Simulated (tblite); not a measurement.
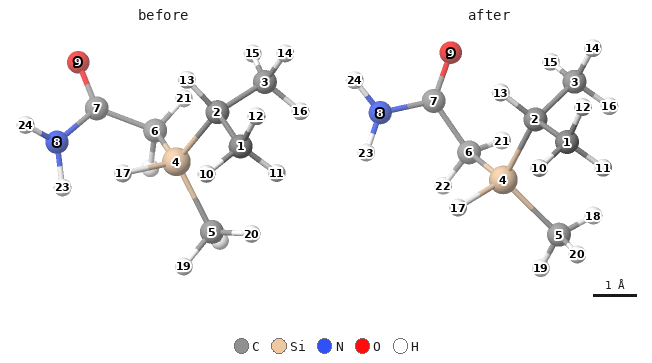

The structure of C$_{6}$H$_{15}$NOSi before (left) and after (right) a relaxation, at one scale.

A ball-and-stick model, seen at a tilt.

Computed with GFN2-xTB geometry optimisation, gas phase (tblite). 

> What changed between the two?

Over 279 geometry steps the energy falls by 33.5 kcal/mol. The atom that moves furthest after the best rigid fit is H19 (1.36 Å). By element the largest moves are H 1.36 Å, O 1.26 Å, N 0.71 Å, C 0.60 Å, Si 0.44 Å. Some distances before and after: C7–N8 1.448 → 1.358 Å, N8–H23 1.076 → 1.003 Å, C2–Si4 1.850 → 1.912 Å, C2–C3 1.481 → 1.529 Å. Bond angles that change, for instance: C7–N8–H23 115.8° → 122.1°, C7–C6–H22 105.0° → 110.5°, N8–C7–O9 116.1° → 121.5°. Among other motions, groups turn about Si4–C5 by about 55°, Si4–C6 by about 45°, C6–C7 by about 40°.

Cost: the GFN2-xTB geometry optimisation behind this (24 atoms in its input) took 4.5 s (wall time) on one thread of Arm Neoverse N1, with a peak memory of 0.18 GiB. The host was shared with other jobs.
